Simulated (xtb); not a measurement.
# Run report: C2H3PSe, frequency calculation

The run: frequency calculation of C2H3PSe. Method and program: GFN2-xTB (xtb 6.7.1).

The geometry was optimised with GFN2-xTB.

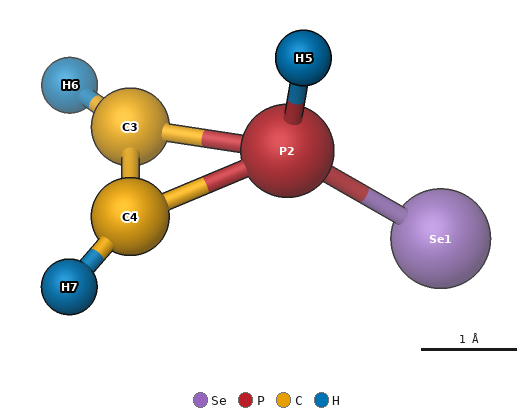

**Figure 1.** The input geometry (ball-and-stick view, seen at a tilt; atoms are numbered from 1 in the order of the input). Bond lengths as drawn: C–C 1.33 Å, C–H 1.07 Å, C–P 1.81 Å, H–P 1.40 Å and P–Se 2.08 Å.

### Input (mol.coord)
```
$coord
     -4.396391137158     -2.486029203251     -0.865381181511  se
     -1.690133251343      0.233683532571     -0.021864131262  p
      1.421754347123     -0.306060043144      1.289265648526  c
      1.540788195714      0.328358811415     -1.138257633907  c
     -2.339991168340      2.716160050708      0.594866886771  h
      2.597712017217     -0.956843925943      2.801972514028  h
      2.866242099526      0.470749674906     -2.660620999906  h
$end
```

### File xcontrol
```
$chrg 0
$spin 0
$symmetry
   desy=0.3
$end
```

Machine: 1 thread of Intel Xeon @ 2.50GHz (Skylake/Cascade Lake), 189 GiB of memory available, shared host.

Launched with:
```bash
xtb mol.coord --input xcontrol --hess --parallel 1 > mol.out
```

### The program's output
```
* xtb version 6.7.1
   ID    Z sym.   atoms
    1   34 se     1
    2   15 p      2
    3    6 c      3, 4
    4    1 h      5-7

           -------------------------------------------------
          |                Calculation Setup                |
           -------------------------------------------------

          program call               : xtb mol.coord --input xcontrol --hess --parallel 1
          coordinate file            : mol.coord
          omp threads                :                     1

           -------------------------------------------------
          |                 G F N 2 - x T B                 |
           -------------------------------------------------

      * Hamiltonian:
        H0-scaling (s, p, d)           1.850000    2.230000    2.230000
        zeta-weighting                 0.500000
      * Dispersion:
        s8                             2.700000
        a1                             0.520000
        a2                             5.000000
        s9                             5.000000
      * Repulsion:
        kExp                           1.500000    1.000000
        rExp                           1.000000
      * Coulomb:
        alpha                          2.000000
        third order                    shell-resolved
        anisotropic                    true
        a3                             3.000000
        a5                             4.000000
        cn-shift                       1.200000
        cn-exp                         4.000000
        max-rad                        5.000000

          ...................................................
          :                      SETUP                      :
          :.................................................:
          :  # basis functions                  31          :
          :  # atomic orbitals                  29          :
          :  # shells                           13          :
          :  # electrons                        22          :
          :  max. iterations                   250          :
          :  Hamiltonian                  GFN2-xTB          :
          :  restarted?                      false          :
          :  GBSA solvation                  false          :
          :  PC potential                    false          :
          :  electronic temp.          300.0000000     K    :
          :  accuracy                    1.0000000          :
          :  -> integral cutoff          0.2500000E+02      :
          :  -> integral neglect         0.1000000E-07      :
          :  -> SCF convergence          0.1000000E-05 Eh   :
          :  -> wf. convergence          0.1000000E-03 e    :
          :  Broyden damping             0.4000000          :
          :  net charge                          0          :
          :  unpaired electrons                  0          :
          ...................................................

 iter      E             dE          RMSdq      gap      omega  full diag
   1    -11.5072915 -0.115073E+02  0.800E+00    3.91       0.0  T
   2    -11.5431731 -0.358816E-01  0.666E+00    2.33       1.0  T
   3    -11.5510951 -0.792195E-02  0.369E+00    2.70       1.0  T
   4    -11.5515976 -0.502494E-03  0.769E-01    2.33       1.0  T
   5    -11.5517782 -0.180643E-03  0.382E-01    2.43       1.0  T
   6    -11.5518844 -0.106175E-03  0.164E-01    2.42       1.0  T
   7    -11.5518923 -0.790833E-05  0.740E-02    2.41       1.0  T
   8    -11.5518947 -0.243449E-05  0.284E-02    2.42       1.3  T
   9    -11.5518940  0.770850E-06  0.211E-02    2.42       1.8  T
  10    -11.5518955 -0.153816E-05  0.580E-03    2.42       6.5  T
  11    -11.5518955 -0.440561E-07  0.243E-03    2.42      15.6  T
  12    -11.5518956 -0.200082E-08  0.578E-04    2.42      65.4  T
  13    -11.5518956 -0.214618E-09  0.255E-04    2.42     148.3  T

   *** convergence criteria satisfied after 13 iterations ***

         #    Occupation            Energy/Eh            Energy/eV
      -------------------------------------------------------------
         1        2.0000           -0.7295472             -19.8520
       ...           ...                  ...                  ...
         5        2.0000           -0.5467778             -14.8786
         6        2.0000           -0.5139720             -13.9859
         7        2.0000           -0.4803764             -13.0717
         8        2.0000           -0.4527244             -12.3193
         9        2.0000           -0.4477637             -12.1843
        10        2.0000           -0.3714791             -10.1085
        11        2.0000           -0.3663484              -9.9688 (HOMO)
        12                         -0.2775327              -7.5520 (LUMO)
        13                         -0.2426517              -6.6029
        14                         -0.2387454              -6.4966
        15                         -0.1575718              -4.2877
        16                         -0.0932465              -2.5374
       ...                                ...                  ...
        29                          1.4611452              39.7598
      -------------------------------------------------------------
                  HL-Gap            0.0888157 Eh            2.4168 eV
             Fermi-level           -0.3219405 Eh           -8.7604 eV

 SCC (total)                   0 d,  0 h,  0 min,  0.011 sec
 SCC setup                      ...        0 min,  0.000 sec (  1.065%)
 Dispersion                     ...        0 min,  0.000 sec (  0.382%)
 classical contributions        ...        0 min,  0.000 sec (  0.159%)
 integral evaluation            ...        0 min,  0.002 sec ( 16.567%)
 iterations                     ...        0 min,  0.006 sec ( 56.369%)
 molecular gradient             ...        0 min,  0.003 sec ( 23.451%)
 printout                       ...        0 min,  0.000 sec (  1.801%)

         :::::::::::::::::::::::::::::::::::::::::::::::::::::
         ::                     SUMMARY                     ::
         :::::::::::::::::::::::::::::::::::::::::::::::::::::
         :: total energy             -11.415637935405 Eh    ::
         :: gradient norm              0.000052380997 Eh/a0 ::
         :: HOMO-LUMO gap              2.416798200219 eV    ::
         ::.................................................::
         :: SCC energy               -11.551893660787 Eh    ::
         :: -> isotropic ES            0.009919485949 Eh    ::
         :: -> anisotropic ES          0.001119791838 Eh    ::
         :: -> anisotropic XC          0.009312731243 Eh    ::
         :: -> dispersion             -0.004924895712 Eh    ::
         :: repulsion energy           0.136255725382 Eh    ::
         :: add. restraining           0.000000000000 Eh    ::
         :: total charge              -0.000000000000 e     ::
         :::::::::::::::::::::::::::::::::::::::::::::::::::::

           -------------------------------------------------
          |                Numerical Hessian                |
           -------------------------------------------------
step length          :   0.00500
SCC accuracy         :   0.30000
Hessian scale factor :   1.00000
frozen atoms in %    :   0.00000    0
RMS gradient         :   0.00005
estimated CPU  time      0.01 min

writing file <hessian>.

 projected vibrational frequencies (cm⁻¹)
eigval :       -0.00    -0.00    -0.00    -0.00     0.00     0.00
eigval :      168.89   172.72   442.89   519.64   644.24   665.52
eigval :      752.72   781.06   838.36   912.69   992.33  1597.28
eigval :     2199.58  3114.44  3130.05
           -------------------------------------------------
          |                Property Printout                |
           -------------------------------------------------

    * Orbital Energies and Occupations

         #    Occupation            Energy/Eh            Energy/eV
      -------------------------------------------------------------
         1        2.0000           -0.7295471             -19.8520
         2        2.0000           -0.7035334             -19.1441
         3        2.0000           -0.6276873             -17.0802
         4        2.0000           -0.5889977             -16.0274
         5        2.0000           -0.5467786             -14.8786
         6        2.0000           -0.5139730             -13.9859
         7        2.0000           -0.4803773             -13.0717
         8        2.0000           -0.4527258             -12.3193
         9        2.0000           -0.4477644             -12.1843
        10        2.0000           -0.3714787             -10.1085
        11        2.0000           -0.3663481              -9.9688 (HOMO)
        12                         -0.2775335              -7.5521 (LUMO)
        13                         -0.2426527              -6.6029
        14                         -0.2387456              -6.4966
        15                         -0.1575725              -4.2878
        16                         -0.0932473              -2.5374
        17                         -0.0086058              -0.2342
        18                          0.0313073               0.8519
        19                          0.0389402               1.0596
        20                          0.1192172               3.2441
        21                          0.1212838               3.3003
        22                          0.1479530               4.0260
       ...                                ...                  ...
        29                          1.4611448              39.7598
      -------------------------------------------------------------
                  HL-Gap            0.0888146 Eh            2.4168 eV
             Fermi-level           -0.3219408 Eh           -8.7605 eV

     #   Z          covCN         q      C6AA      α(0)
     1  34 se       0.928    -0.265   235.426    26.890
     2  15 p        3.758     0.051   157.984    22.579
     3   6 c        2.834    -0.022    28.556     8.757
     4   6 c        2.834    -0.022    28.556     8.757
     5   1 h        0.977     0.099     1.786     2.089
     6   1 h        0.926     0.080     1.979     2.200
     7   1 h        0.926     0.080     1.979     2.200

 Mol. C6AA /au·bohr⁶  :       1822.211080
 Mol. C8AA /au·bohr⁸  :      86749.225252
 Mol. α(0) /au        :         73.470544

Wiberg/Mayer (AO) data.
largest (>0.10) Wiberg bond orders for each atom

 ---------------------------------------------------------------------------
     #   Z sym  total        # sym  WBO       # sym  WBO       # sym  WBO
 ---------------------------------------------------------------------------
     1  34 se   1.970 --     2 p    1.617     3 c    0.112     4 c    0.112
                             5 h    0.104
     2  15 p    4.481 --     1 se   1.617     3 c    0.985     4 c    0.985
                             5 h    0.830
     3   6 c    3.948 --     4 c    1.874     2 p    0.985     6 h    0.942
                             1 se   0.112
     4   6 c    3.948 --     3 c    1.874     2 p    0.985     7 h    0.942
                             1 se   0.112
     5   1 h    0.990 --     2 p    0.830     1 se   0.104
     6   1 h    0.994 --     3 c    0.942
     7   1 h    0.994 --     4 c    0.942
 ---------------------------------------------------------------------------

Topologies differ in total number of bonds
Writing topology from bond orders to xtbtopo.mol

molecular dipole:
                 x           y           z       tot (Debye)
 q only:        1.218       0.901       0.295
   full:        1.645       1.156       0.383       5.202
molecular quadrupole (traceless):
                xx          xy          yy          xz          yz          zz
 q only:       -3.412      -5.463       0.370      -1.762      -1.062       3.042
  q+dip:       -4.952      -8.064      -0.235      -2.637      -1.982       5.186
   full:       -5.128      -7.948       0.485      -2.583      -1.620       4.643

           -------------------------------------------------
Molecule has the following symmetry elements: (sigma)
It seems to be the Cs point group
          |               Frequency Printout                |
           -------------------------------------------------
 projected vibrational frequencies (cm⁻¹)
eigval :       -0.00    -0.00    -0.00    -0.00     0.00     0.00
eigval :      168.89   172.72   442.89   519.64   644.24   665.52
eigval :      752.72   781.06   838.36   912.69   992.33  1597.28
eigval :     2199.58  3114.44  3130.05
 reduced masses (amu)
   1: 16.92   2: 73.20   3: 53.02   4: 71.08   5: 23.68   6: 14.78   7: 18.07   8: 28.12
   9: 41.12  10:  5.00  11:  4.10  12:  8.54  13:  4.00  14: 16.68  15:  4.36  16:  4.86
  17:  6.11  18: 11.30  19:  2.00  20:  1.83  21:  2.15
 IR intensities (km·mol⁻¹)
   1:  2.11   2:  1.54   3:  0.23   4:  1.08   5:  1.19   6:  2.49   7:  0.03   8:  1.74
   9:  0.72  10:  0.03  11: 72.21  12:  8.05  13:  1.67  14:132.68  15:276.88  16: 11.55
  17: 24.57  18: 55.57  19:158.58  20:  0.64  21:  7.44
 Raman intensities (Ä⁴*amu⁻¹)
   1:  0.00   2:  0.00   3:  0.00   4:  0.00   5:  0.00   6:  0.00   7:  0.00   8:  0.00
   9:  0.00  10:  0.00  11:  0.00  12:  0.00  13:  0.00  14:  0.00  15:  0.00  16:  0.00
  17:  0.00  18:  0.00  19:  0.00  20:  0.00  21:  0.00
 output can be read by thermo (or use thermo option).
 writing <g98.out> molden fake output.
 recommended (thermochemical) frequency scaling factor: 1.0
           -------------------------------------------------
          |             Thermodynamic Functions             |
           -------------------------------------------------

cs  symmetry found (for desy threshold:  0.30E+00) used in thermo

          ...................................................
          :                      SETUP                      :
          :.................................................:
          :  # frequencies                          15      :
          :  # imaginary freq.                       0      :
          :  linear?                             false      :
          :  only rotor calc.                    false      :
          :  symmetry                               cs      :
          :  rotational number                       1      :
          :  scaling factor                  1.0000000      :
          :  rotor cutoff                   50.0000000 cm⁻¹ :
          :  imag. cutoff                  -20.0000000 cm⁻¹ :
          :.................................................:

    mode    ω/cm⁻¹     T·S(HO)/kcal·mol⁻¹    T·S(FR)/kcal·mol⁻¹   T·S(vib)
   ------------------------------------------------------------------------
       1    168.89    -0.72982 ( 99.24%)    -0.69581 (  0.76%)    -0.72956
       2    172.72    -0.71726 ( 99.30%)    -0.68917 (  0.70%)    -0.71706
   ------------------------------------------------------------------------

   temp. (K)  partition function   enthalpy   heat capacity  entropy
                                   cal/mol     cal/K/mol   cal/K/mol   J/K/mol
 298.15  VIB   4.67                 1442.352     11.095      7.899
         ROT  0.123E+06              888.752      2.981     26.268
         INT  0.573E+06             2331.104     14.076     34.167
         TR   0.155E+28             1481.254      4.968     40.637
         TOT                        3812.3583    19.0439    74.8045   312.9819

       T/K    H(0)-H(T)+PV         H(T)/Eh          T*S/Eh         G(T)/Eh
   ------------------------------------------------------------------------
    298.15    0.607538E-02    0.446502E-01    0.355420E-01    0.910822E-02
   ------------------------------------------------------------------------

         :::::::::::::::::::::::::::::::::::::::::::::::::::::
         ::                  THERMODYNAMIC                  ::
         :::::::::::::::::::::::::::::::::::::::::::::::::::::
         :: total free energy         -11.406529718530 Eh   ::
         ::.................................................::
         :: total energy              -11.415637935451 Eh   ::
         :: zero point energy           0.038574857765 Eh   ::
         :: G(RRHO) w/o ZPVE           -0.029466640844 Eh   ::
         :: G(RRHO) contrib.            0.009108216921 Eh   ::
         :::::::::::::::::::::::::::::::::::::::::::::::::::::

           -------------------------------------------------
          | TOTAL ENERGY              -11.415637935451 Eh   |
          | TOTAL ENTHALPY            -11.370987698045 Eh   |
          | TOTAL FREE ENERGY         -11.406529718530 Eh   |
          | GRADIENT NORM               0.000051591962 Eh/α |
          | HOMO-LUMO GAP               2.416768411543 eV   |
           -------------------------------------------------

------------------------------------------------------------------------
------------------------------------------------------------------------
 total:
 *  cpu-time:     0 d,  0 h,  0 min,  0.328 sec
 * ratio c/w:     0.995 speedup
 SCF:
 *  cpu-time:     0 d,  0 h,  0 min,  0.011 sec
 * ratio c/w:     0.983 speedup
 analytical hessian:
 *  cpu-time:     0 d,  0 h,  0 min,  0.300 sec
 * ratio c/w:     0.995 speedup
```

### File vibspectrum
```
$vibrational spectrum
#  mode     symmetry     wave number   IR intensity    selection rules
#                         cm**(-1)      (km*mol⁻¹)        IR
     1                      -0.00         0.00000          -
     2                      -0.00         0.00000          -
     3                      -0.00         0.00000          -
     4                      -0.00         0.00000          -
     5                       0.00         0.00000          -
     6                       0.00         0.00000          -
     7        a            168.89         0.02583         YES
     8        a            172.72         1.74235         YES
     9        a            442.89         0.72286         YES
    10        a            519.64         0.02642         YES
    11        a            644.24        72.20791         YES
    12        a            665.52         8.05352         YES
    13        a            752.72         1.66528         YES
    14        a            781.06       132.68273         YES
    15        a            838.36       276.87516         YES
    16        a            912.69        11.54774         YES
    17        a            992.33        24.57036         YES
    18        a           1597.28        55.57176         YES
    19        a           2199.58       158.57677         YES
    20        a           3114.44         0.63853         YES
    21        a           3130.05         7.44046         YES
$end
```

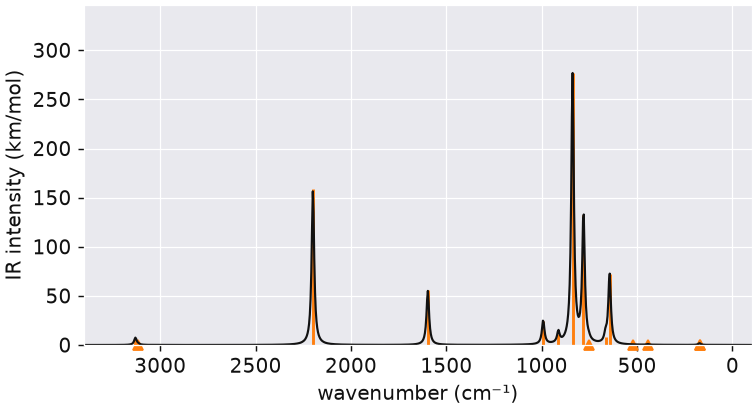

**Figure 2.** Harmonic infrared spectrum, unscaled: sticks (degenerate modes added up, dark ones marked on the axis) with a Lorentzian envelope of 16 cm⁻¹ full width, scaled to the tallest stick. 15 modes from 169 to 3130 cm⁻¹, none imaginary. The strongest line is at 838 cm⁻¹ (277 km/mol). All modes, in cm⁻¹ (km/mol): 169 (0.0), 173 (1.7), 443 (0.7), 520 (0.0), 644 (72), 666 (8.1), 753 (1.7), 781 (133), 838 (277), 913 (11.5), 992 (25), 1597 (56), 2200 (159), 3114 (0.6), 3130 (7.4).

### Results in brief

- outcome: converged
- electrons treated: 22
- total energy: −11.415638 hartree
- dispersion energy: −0.004925 hartree
- basis functions: 31
- HOMO: −9.97 eV
- LUMO: −7.55 eV
- zero-point energy: 0.038575 hartree
- dipole moment: 5.20 D
- wavenumbers, lowest and highest: 169 and 3130 cm⁻¹
- peak memory: 0.072 GiB
